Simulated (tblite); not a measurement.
**Geometry relaxation of C₃H₉OPSi₃ (part 1 of 2)**

- system: C₃H₉OPSi₃
- method: GFN2-xTB geometry optimisation, gas phase (tblite 0.8.0)

It belongs to a series of runs on one base structure; here: C replaced by Si.

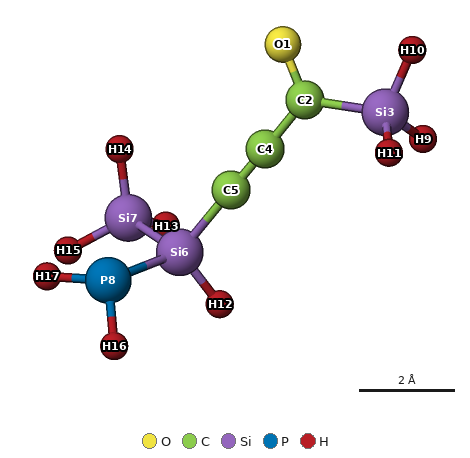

Fig. 1: The input geometry (ball-and-stick view, seen at a tilt; atoms are numbered from 1 in the order of the input). Bond lengths as drawn: C–C 1.20 to 1.43 Å, C–O 1.27 Å, C–Si 1.84 Å, H–P 1.46 Å, H–Si 1.44 to 1.49 Å, P–Si 2.19 Å and Si–Si 2.25 Å.

Input
```
{"job": {"kind": "relax", "xc": "GFN2-xTB", "basis": "xTB"}, "charge": 0, "multiplicity": 1}
O      3.025800     0.452900     1.963700
C      2.694500    -0.022500     0.835100
Si     4.029800    -0.634200    -0.268700
C      1.300400    -0.062800     0.510400
C      0.125200    -0.102000     0.251700
Si    -1.670000    -0.118500    -0.161700
Si    -2.640900     1.811300     0.484200
P     -2.718900    -1.735400     0.868400
H      3.972300     0.132900    -1.525500
H      5.315700    -0.300000     0.365200
H      3.955900    -2.073300    -0.544200
H     -1.794500    -0.182300    -1.614100
H     -2.497100     2.833400    -0.516800
H     -1.876300     2.257500     1.683100
H     -4.063800     1.609900     0.793500
H     -3.306600    -2.700000    -0.056500
H     -3.858700    -1.154800     1.572000
```

The first line tells a small driver script what to run in tblite; the rest is the geometry in Å.

Machine: 1 CPU thread, shared host.

Launch command:
```bash
OMP_NUM_THREADS=1 python <driver script> task.json out
```

What the program printed
```
step      E/eV     max force
  0    -616.03921    4.170
  1    -616.26848    3.534
  2    -616.44258    2.070
  3    -616.53548    2.123
  4    -616.66049    1.175
  5    -616.75636    0.604
  6    -616.77821    0.530
  7    -616.80337    0.374
  8    -616.82012    0.431
  9    -616.83565    0.348
 10    -616.84758    0.299
 11    -616.85823    0.311
 12    -616.87010    0.375
 13    -616.87970    0.294
 14    -616.88578    0.197
 15    -616.89023    0.187
 16    -616.89306    0.135
 17    -616.89467    0.091
 18    -616.89561    0.080
 19    -616.89648    0.108
 20    -616.89772    0.124
 21    -616.89924    0.102
 22    -616.90054    0.084
 23    -616.90136    0.063
 24    -616.90195    0.073
 25    -616.90254    0.078
 26    -616.90326    0.081
 27    -616.90422    0.095
 28    -616.90553    0.108
 29    -616.90712    0.126
 30    -616.90865    0.108
 31    -616.90987    0.082
 32    -616.91100    0.078
 33    -616.91232    0.099
 34    -616.91399    0.121
 35    -616.91585    0.135
 36    -616.91752    0.113
 37    -616.91884    0.108
 38    -616.91992    0.093
 39    -616.92082    0.080
 40    -616.92153    0.062
 41    -616.92216    0.073
 42    -616.92285    0.088
 43    -616.92370    0.082
 44    -616.92460    0.087
 45    -616.92531    0.069
 46    -616.92569    0.040
 47    -616.92587    0.028
 48    -616.92601    0.034
 49    -616.92619    0.054
 50    -616.92645    0.070
 51    -616.92676    0.064
 52    -616.92702    0.036
 53    -616.92718    0.031
 54    -616.92731    0.036
 55    -616.92749    0.056
 56    -616.92775    0.061
 57    -616.92808    0.060
 58    -616.92845    0.068
 59    -616.92892    0.076
 60    -616.92962    0.115
 61    -616.93056    0.135
 62    -616.93158    0.103
 63    -616.93249    0.073
 64    -616.93337    0.080
 65    -616.93455    0.116
 66    -616.93602    0.174
 67    -616.93470    0.315
 68    -616.93811    0.087
 69    -616.93867    0.045
 70    -616.93927    0.050
 71    -616.93956    0.057
 72    -616.94084    0.087
 73    -616.94206    0.089
 74    -616.94310    0.061
 75    -616.94356    0.063
 76    -616.94379    0.044
 77    -616.94406    0.045
 78    -616.94440    0.041
 79    -616.94514    0.053
 80    -616.94569    0.060
 81    -616.94622    0.062
 82    -616.94649    0.048
 83    -616.94670    0.030
 84    -616.94687    0.035
 85    -616.94711    0.045
 86    -616.94747    0.061
 87    -616.94805    0.067
 88    -616.94869    0.048
 89    -616.94920    0.034
 90    -616.94950    0.039
 91    -616.94971    0.043
 92    -616.94985    0.101
 93    -616.95048    0.053
 94    -616.95145    0.052
 95    -616.95289    0.082
 96    -616.95444    0.105
 97    -616.95551    0.118
 98    -616.95635    0.055
 99    -616.95682    0.051
100    -616.95743    0.052
101    -616.95843    0.074
102    -616.96029    0.116
103    -616.96224    0.132
104    -616.96356    0.114
105    -616.96412    0.165
106    -616.96461    0.065
107    -616.96482    0.106
108    -616.96510    0.071
109    -616.96573    0.081
110    -616.96685    0.086
111    -616.96721    0.061
112    -616.96745    0.025
113    -616.96756    0.033
114    -616.96768    0.027
115    -616.96785    0.047
116    -616.96811    0.053
117    -616.96834    0.052
118    -616.96855    0.044
119    -616.96879    0.042
120    -616.96903    0.034
121    -616.96919    0.036
122    -616.96930    0.022
123    -616.96938    0.036
124    -616.96948    0.022
125    -616.96968    0.027
126    -616.96982    0.026
127    -616.96997    0.022
128    -616.97007    0.020
129    -616.97015    0.016
130    -616.97020    0.018
131    -616.97024    0.018
132    -616.97029    0.015
133    -616.97035    0.020
134    -616.97040    0.024
135    -616.97048    0.023
136    -616.97053    0.020
137    -616.97057    0.016
138    -616.97060    0.012
139    -616.97063    0.013
140    -616.97066    0.009
```

Trajectory as extended XYZ (Å, eV, eV/Å), 28 of the 141 frames kept, from step=0 to step=140
```
17
Properties=species:S:1:pos:R:3:forces:R:3 step=0 energy=-616.03921
O     3.0258    0.4529    1.9637   -0.5620  -1.0230  -2.4360
C     2.6945   -0.0225    0.8351   -0.9770   1.5960   3.7260
Si    4.0298   -0.6342   -0.2687    1.6640  -0.3470  -1.2230
C     1.3004   -0.0628    0.5104    1.2750  -0.0620  -0.0180
C     0.1252   -0.1020    0.2517   -0.7190  -0.3150  -0.1790
Si   -1.6700   -0.1185   -0.1617   -0.2760   0.1500  -0.7680
Si   -2.6409    1.8113    0.4842    0.0510   0.6510   1.0840
P    -2.7189   -1.7354    0.8684   -0.4830  -1.7600   1.1850
H     3.9723    0.1329   -1.5255   -0.1520  -0.1080   0.0510
H     5.3157   -0.3000    0.3652   -0.2300  -0.0960   0.0290
H     3.9559   -2.0733   -0.5442   -0.1720   0.1020   0.0760
H    -1.7945   -0.1823   -1.6141    0.1950  -0.2900  -0.3250
H    -2.4971    2.8334   -0.5168   -0.0660   0.3810  -0.3100
H    -1.8763    2.2575    1.6831   -0.4360   0.0240  -0.2680
H    -4.0638    1.6099    0.7935    0.1030   0.1340   0.0210
H    -3.3066   -2.7000   -0.0565    0.0980   1.3470   0.5960
H    -3.8587   -1.1548    1.5720    0.6870  -0.3830  -1.2410
17
Properties=species:S:1:pos:R:3:forces:R:3 step=5 energy=-616.75636
O     3.0254    0.4577    1.9735   -0.1310  -0.0320  -0.0300
C     2.6853   -0.0043    0.9025   -0.3620  -0.0800  -0.3670
Si    4.0809   -0.6348   -0.3128   -0.2640   0.1010   0.2220
C     1.2919   -0.0709    0.4961    0.5410  -0.0340   0.2660
C     0.1085   -0.1435    0.2354   -0.2550  -0.0990  -0.1650
Si   -1.7198   -0.1379   -0.1892    0.1090  -0.2650   0.1880
Si   -2.6417    1.8672    0.5296    0.1070  -0.2080  -0.2270
P    -2.6668   -1.8817    1.0036    0.4550   0.2020  -0.1100
H     3.9539    0.1329   -1.5505   -0.0510  -0.0390  -0.0500
H     5.3201   -0.3063    0.3818    0.0250  -0.0400  -0.0080
H     3.9360   -2.0753   -0.5410   -0.0570   0.1050   0.0050
H    -1.7732   -0.2314   -1.6706    0.0240  -0.2730   0.1830
H    -2.5109    2.8656   -0.5302   -0.0640   0.0840   0.0690
H    -1.9053    2.2872    1.7050   -0.0580   0.2080   0.2070
H    -4.0595    1.6341    0.8041   -0.0620   0.1660   0.0950
H    -3.3275   -2.5499   -0.0139   -0.0140   0.1960  -0.0880
H    -3.8043   -1.1967    1.4161    0.0570   0.0060  -0.1910
17
Properties=species:S:1:pos:R:3:forces:R:3 step=10 energy=-616.84758
O     2.9963    0.4498    1.9629   -0.0370   0.0290   0.0450
C     2.6546   -0.0049    0.8846    0.2150   0.0240   0.1850
Si    4.0548   -0.6144   -0.2986    0.0190  -0.0160  -0.0600
C     1.2864   -0.0916    0.5086   -0.0220  -0.0590  -0.0850
C     0.1132   -0.1741    0.2122   -0.0050  -0.0790  -0.0200
Si   -1.6979   -0.1752   -0.1703   -0.1380   0.2280  -0.0190
Si   -2.6206    1.8488    0.5227   -0.0600   0.1070   0.0190
P    -2.6051   -1.8809    0.9989   -0.0120  -0.1060   0.0620
H     3.9370    0.1191   -1.5561   -0.0500   0.0300  -0.0540
H     5.3119   -0.3171    0.3807   -0.0480   0.0130   0.0130
H     3.9144   -2.0491   -0.5365   -0.0850  -0.0210   0.0140
H    -1.7646   -0.3126   -1.6354   -0.0150  -0.2180  -0.0330
H    -2.5267    2.8850   -0.5146    0.0100  -0.0810   0.0850
H    -1.9420    2.3303    1.7267   -0.0700   0.0350  -0.0310
H    -4.0538    1.6786    0.8236    0.1110   0.0430   0.0050
H    -3.3083   -2.4779   -0.0233    0.1280  -0.0820  -0.2570
H    -3.7565   -1.2016    1.3534    0.0580   0.1530   0.1300
17
Properties=species:S:1:pos:R:3:forces:R:3 step=16 energy=-616.89306
O     2.9704    0.4594    1.9835    0.0020  -0.0060  -0.0100
C     2.6576   -0.0074    0.9031    0.0390   0.0110   0.0330
Si    4.0405   -0.6059   -0.3054    0.0360  -0.0210  -0.0330
C     1.2947   -0.1229    0.5009   -0.1350  -0.0110   0.0000
C     0.1228   -0.2077    0.1939    0.0390   0.0510   0.0170
Si   -1.6992   -0.1601   -0.1653    0.1170  -0.0290  -0.0580
Si   -2.6183    1.8653    0.5323   -0.0120   0.0480   0.0600
P    -2.5824   -1.8941    0.9857   -0.0410   0.0140  -0.0380
H     3.9080    0.1201   -1.5730   -0.0290  -0.0190   0.0780
H     5.2966   -0.3176    0.3817   -0.0310   0.0070  -0.0470
H     3.8690   -2.0422   -0.5299   -0.0470   0.0240   0.0040
H    -1.7700   -0.4343   -1.6158   -0.0340  -0.0230   0.0220
H    -2.5274    2.8921   -0.5015    0.0410   0.0310  -0.0600
H    -1.9765    2.3734    1.7431    0.0290  -0.0060  -0.0080
H    -4.0442    1.7143    0.8423   -0.0360  -0.0320  -0.0040
H    -3.2435   -2.4522   -0.0986    0.0360   0.0610   0.0390
H    -3.7050   -1.1680    1.3626    0.0260  -0.1010   0.0040
17
Properties=species:S:1:pos:R:3:forces:R:3 step=21 energy=-616.89924
O     2.9699    0.4611    1.9882    0.0470   0.0170   0.0360
C     2.6606   -0.0088    0.9095   -0.0750  -0.0200   0.0070
Si    4.0365   -0.6105   -0.3050   -0.0650   0.0090   0.0530
C     1.2943   -0.1283    0.5102    0.0930   0.0210   0.0180
C     0.1262   -0.1988    0.1918   -0.0280   0.0200  -0.0140
Si   -1.6895   -0.1527   -0.1731   -0.0870   0.0310   0.0440
Si   -2.6208    1.8776    0.5369    0.0320  -0.0480  -0.0540
P    -2.5700   -1.8928    0.9779    0.0800   0.0050   0.0040
H     3.8905    0.1202   -1.5597   -0.0350   0.0430  -0.0560
H     5.2921   -0.3141    0.3682    0.0620   0.0000   0.0030
H     3.8435   -2.0395   -0.5284   -0.0270  -0.0580  -0.0060
H    -1.7823   -0.4649   -1.6128   -0.0010   0.0150  -0.0090
H    -2.5140    2.8958   -0.5102    0.0060  -0.0120   0.0190
H    -1.9709    2.3807    1.7459    0.0060  -0.0030  -0.0150
H    -4.0487    1.7102    0.8426    0.0260   0.0030  -0.0160
H    -3.2274   -2.4316   -0.1107   -0.0140  -0.0080  -0.0350
H    -3.6971   -1.1914    1.3683   -0.0210  -0.0150   0.0230
17
Properties=species:S:1:pos:R:3:forces:R:3 step=26 energy=-616.90326
O     2.9802    0.4640    1.9970   -0.0400  -0.0170   0.0000
C     2.6561   -0.0107    0.9238    0.0510   0.0230  -0.0060
Si    4.0247   -0.6140   -0.2996    0.0050  -0.0080  -0.0330
C     1.2924   -0.1227    0.5201   -0.0370   0.0350   0.0440
C     0.1257   -0.1821    0.1899    0.0260   0.0010   0.0100
Si   -1.6930   -0.1447   -0.1737    0.0260  -0.0310  -0.0130
Si   -2.6158    1.8772    0.5302   -0.0040   0.0220  -0.0040
P    -2.5539   -1.8928    0.9713   -0.0180  -0.0550   0.0080
H     3.8686    0.1272   -1.5549   -0.0260  -0.0260   0.0440
H     5.2975   -0.3152    0.3539   -0.0610  -0.0380  -0.0370
H     3.8207   -2.0466   -0.5278    0.0010   0.0510   0.0120
H    -1.7908   -0.4708   -1.6103    0.0110   0.0310  -0.0090
H    -2.5020    2.8954   -0.5138   -0.0030   0.0080  -0.0050
H    -1.9640    2.3801    1.7381    0.0020  -0.0010  -0.0050
H    -4.0426    1.7065    0.8353    0.0130   0.0180  -0.0130
H    -3.2180   -2.4211   -0.1206    0.0180  -0.0150  -0.0060
H    -3.6930   -1.2178    1.3807    0.0370   0.0030   0.0160
17
Properties=species:S:1:pos:R:3:forces:R:3 step=31 energy=-616.90987
O     2.9871    0.4636    2.0266    0.0510  -0.0150   0.0320
C     2.6522   -0.0009    0.9536   -0.0350   0.0500   0.0030
Si    3.9900   -0.6185   -0.3002   -0.0590   0.0270   0.0390
C     1.2829   -0.0899    0.5602    0.0610  -0.0130  -0.0530
C     0.1295   -0.1523    0.1887   -0.0140  -0.0520   0.0380
Si   -1.6887   -0.1548   -0.1719    0.0140   0.0480   0.0110
Si   -2.5986    1.8802    0.5111   -0.0130   0.0090   0.0170
P    -2.5218   -1.9272    0.9612    0.0440   0.0140  -0.0350
H     3.8011    0.1341   -1.5391   -0.0270   0.0020  -0.0320
H     5.2850   -0.3427    0.3092    0.0020  -0.0060   0.0140
H     3.7706   -2.0455   -0.5209   -0.0230  -0.0230  -0.0090
H    -1.7965   -0.4659   -1.6108    0.0280   0.0070  -0.0140
H    -2.4825    2.9057   -0.5251    0.0080  -0.0100  -0.0190
H    -1.9526    2.3832    1.7213    0.0140   0.0020   0.0060
H    -4.0246    1.7178    0.8133   -0.0370   0.0170  -0.0040
H    -3.1868   -2.4102   -0.1506   -0.0470  -0.0490   0.0270
H    -3.6532   -1.2646    1.4129    0.0340  -0.0060  -0.0220
17
Properties=species:S:1:pos:R:3:forces:R:3 step=36 energy=-616.91752
O     3.0085    0.4553    2.0705   -0.0570   0.0230  -0.0220
C     2.6483    0.0296    0.9899    0.0570  -0.0980   0.0050
Si    3.9363   -0.6155   -0.2958    0.0810  -0.0240  -0.0670
C     1.2851   -0.0519    0.5861   -0.0500   0.0450   0.0750
C     0.1351   -0.1452    0.2084    0.0390   0.0070   0.0110
Si   -1.6776   -0.1500   -0.1720   -0.0250  -0.0070  -0.0280
Si   -2.5897    1.8903    0.4979   -0.0130  -0.0090   0.0000
P    -2.4713   -1.9602    0.9315    0.0060   0.0280  -0.0370
H     3.7146    0.1373   -1.5310   -0.0110  -0.0100  -0.0080
H     5.2617   -0.3786    0.2650   -0.0170   0.0250   0.0130
H     3.7057   -2.0438   -0.5153   -0.0570   0.0330   0.0130
H    -1.7843   -0.4484   -1.6151    0.0450   0.0070   0.0060
H    -2.4585    2.9094   -0.5454    0.0070  -0.0310   0.0070
H    -1.9334    2.3867    1.7058   -0.0140   0.0110   0.0040
H    -4.0210    1.7404    0.7863   -0.0030   0.0200   0.0080
H    -3.1764   -2.4267   -0.1645   -0.0160  -0.0140   0.0310
H    -3.5901   -1.3167    1.4374    0.0270  -0.0050  -0.0100
17
Properties=species:S:1:pos:R:3:forces:R:3 step=41 energy=-616.92216
O     3.0155    0.4533    2.0952    0.0570  -0.0180  -0.0130
C     2.6502    0.0301    1.0159   -0.0200   0.0390   0.0180
Si    3.9094   -0.6169   -0.3020   -0.0250   0.0020   0.0210
C     1.2822   -0.0219    0.6224   -0.0120  -0.0690  -0.0220
C     0.1416   -0.1347    0.2228   -0.0400   0.0450  -0.0050
Si   -1.6694   -0.1443   -0.1763    0.0300  -0.0190  -0.0260
Si   -2.5853    1.8942    0.4899   -0.0050  -0.0050   0.0090
P    -2.4302   -1.9786    0.9029   -0.0160  -0.0220   0.0080
H     3.6495    0.1381   -1.5287    0.0180  -0.0070   0.0030
H     5.2456   -0.3949    0.2366    0.0010   0.0250  -0.0050
H     3.6397   -2.0382   -0.5092   -0.0270  -0.0090  -0.0050
H    -1.7630   -0.4408   -1.6198    0.0470   0.0130  -0.0070
H    -2.4381    2.9042   -0.5587    0.0050  -0.0120  -0.0080
H    -1.9261    2.3936    1.6955   -0.0250   0.0040   0.0030
H    -4.0197    1.7629    0.7706   -0.0010   0.0090   0.0130
H    -3.1718   -2.4384   -0.1711    0.0040   0.0080   0.0000
H    -3.5373   -1.3559    1.4535    0.0100   0.0150   0.0160
17
Properties=species:S:1:pos:R:3:forces:R:3 step=47 energy=-616.92587
O     3.0374    0.4475    2.1080   -0.0060   0.0080   0.0020
C     2.6484    0.0344    1.0337   -0.0060  -0.0160  -0.0020
Si    3.8831   -0.6182   -0.3026   -0.0200   0.0020  -0.0020
C     1.2775   -0.0232    0.6516    0.0200   0.0140   0.0140
C     0.1406   -0.1098    0.2354    0.0030  -0.0100   0.0200
Si   -1.6631   -0.1462   -0.1861   -0.0020   0.0140   0.0200
Si   -2.5850    1.8915    0.4853   -0.0040  -0.0030  -0.0060
P    -2.4028   -1.9970    0.8837    0.0040   0.0120   0.0010
H     3.6114    0.1339   -1.5273    0.0150   0.0090  -0.0160
H     5.2284   -0.3950    0.2143   -0.0140  -0.0080  -0.0100
H     3.5772   -2.0332   -0.5054    0.0140  -0.0100   0.0020
H    -1.7198   -0.4293   -1.6333    0.0140  -0.0030  -0.0140
H    -2.4216    2.8913   -0.5710   -0.0010  -0.0040  -0.0070
H    -1.9341    2.4013    1.6914   -0.0090  -0.0120  -0.0010
H    -4.0211    1.7851    0.7662   -0.0050  -0.0160  -0.0010
H    -3.1717   -2.4456   -0.1753   -0.0060   0.0230  -0.0090
H    -3.4918   -1.3754    1.4709    0.0040   0.0000   0.0080
17
Properties=species:S:1:pos:R:3:forces:R:3 step=52 energy=-616.92702
O     3.0466    0.4483    2.1168    0.0100  -0.0090  -0.0030
C     2.6479    0.0343    1.0465    0.0070   0.0300  -0.0030
Si    3.8617   -0.6200   -0.3067    0.0250  -0.0080  -0.0130
C     1.2771   -0.0154    0.6701   -0.0300  -0.0040   0.0100
C     0.1409   -0.1033    0.2526   -0.0040  -0.0020   0.0060
Si   -1.6586   -0.1429   -0.1869    0.0200   0.0000  -0.0250
Si   -2.5875    1.8908    0.4789   -0.0090   0.0010   0.0000
P    -2.3887   -2.0004    0.8735   -0.0030  -0.0140  -0.0070
H     3.5992    0.1367   -1.5312   -0.0140  -0.0050   0.0030
H     5.2119   -0.4024    0.1954    0.0240  -0.0030   0.0100
H     3.5576   -2.0361   -0.5028   -0.0030  -0.0050  -0.0090
H    -1.6958   -0.4234   -1.6383    0.0070   0.0000   0.0350
H    -2.4146    2.8851   -0.5810   -0.0130   0.0030   0.0030
H    -1.9402    2.3971    1.6880   -0.0030   0.0000   0.0020
H    -4.0232    1.7843    0.7611   -0.0050  -0.0110  -0.0130
H    -3.1725   -2.4327   -0.1813   -0.0090   0.0170  -0.0050
H    -3.4689   -1.3879    1.4850    0.0010   0.0120   0.0090
17
Properties=species:S:1:pos:R:3:forces:R:3 step=57 energy=-616.92808
O     3.0566    0.4468    2.1152    0.0270   0.0130  -0.0140
C     2.6503    0.0394    1.0454    0.0030  -0.0480   0.0130
Si    3.8618   -0.6224   -0.3125   -0.0130   0.0180   0.0310
C     1.2748   -0.0162    0.6846    0.0540   0.0120  -0.0220
C     0.1389   -0.1041    0.2673    0.0060   0.0110   0.0020
Si   -1.6547   -0.1407   -0.1872   -0.0050  -0.0060   0.0440
Si   -2.5948    1.8878    0.4765   -0.0020   0.0020   0.0020
P    -2.3884   -2.0001    0.8671   -0.0200   0.0040  -0.0030
H     3.5993    0.1351   -1.5367   -0.0100  -0.0110   0.0050
H     5.2120   -0.4056    0.1934    0.0020  -0.0090  -0.0030
H     3.5549   -2.0396   -0.5064    0.0010   0.0230  -0.0030
H    -1.6727   -0.4230   -1.6343   -0.0050  -0.0110  -0.0320
H    -2.4216    2.8813   -0.5841   -0.0150   0.0080   0.0080
H    -1.9516    2.3926    1.6889   -0.0080   0.0030  -0.0070
H    -4.0306    1.7741    0.7551   -0.0070  -0.0090  -0.0140
H    -3.1839   -2.4123   -0.1862   -0.0230   0.0040  -0.0070
H    -3.4575   -1.3810    1.4935    0.0140  -0.0030   0.0010
17
Properties=species:S:1:pos:R:3:forces:R:3 step=62 energy=-616.93158
O     3.1196    0.4472    2.1189   -0.0330   0.0080   0.0280
C     2.6690    0.0400    1.0668    0.0440   0.0300   0.0230
Si    3.8413   -0.6260   -0.3175    0.0190  -0.0360  -0.0420
C     1.2871    0.0046    0.7358   -0.0060  -0.0250  -0.0210
C     0.1466   -0.0870    0.3300    0.0320   0.0290  -0.0040
Si   -1.6347   -0.1345   -0.1756    0.0690  -0.0060  -0.0760
Si   -2.6200    1.8803    0.4606    0.0050  -0.0320  -0.0180
P    -2.3800   -2.0122    0.8261   -0.0170  -0.0450  -0.0220
H     3.5541    0.1235   -1.5405    0.0050   0.0260   0.0100
H     5.2054   -0.4353    0.1624   -0.0150   0.0100  -0.0110
H     3.5149   -2.0355   -0.5195   -0.0070  -0.0310   0.0080
H    -1.5933   -0.4186   -1.6287   -0.0170   0.0110   0.0690
H    -2.4451    2.8748   -0.5982   -0.0150   0.0170   0.0120
H    -1.9874    2.3796    1.6805   -0.0380   0.0280   0.0050
H    -4.0592    1.7357    0.7099    0.0130   0.0110   0.0050
H    -3.2370   -2.3372   -0.2114   -0.0290   0.0120   0.0370
H    -3.3882   -1.3874    1.5400   -0.0110  -0.0080  -0.0040
```

The GFN2-xTB geometry optimisation behind this (17 atoms in its input) took 2.7 s (wall time) on one thread of Arm Neoverse N1, with a peak memory of 0.18 GiB. The machine was shared with other jobs, which can slow a run.
